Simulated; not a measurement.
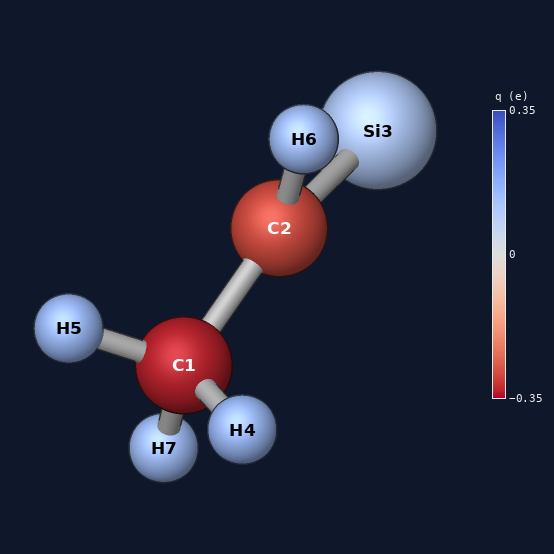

Atoms are coloured by their Mulliken charges. The computed structure is the end point of a PBE0-D4/def2-TZVP optimisation. No frequency run is at hand to confirm it as a minimum. Method: RKS PBE0-D4/def2-TZVP.

Give the Mulliken charges atom by atom.

```
atom  value (e)
  C1      −0.33
  C2      −0.29
 Si3       0.10
  H4       0.13
  H5       0.13
  H6       0.12
  H7       0.13
```

Mulliken values depend strongly on the basis set and can even reverse the polarity of a bond.

Timing: the PBE0-D4/def2-TZVP run behind this (7 atoms in its input) took 17 s of wall time on 2 threads of Arm Neoverse V1. The host was shared with other jobs. The program was a development build.
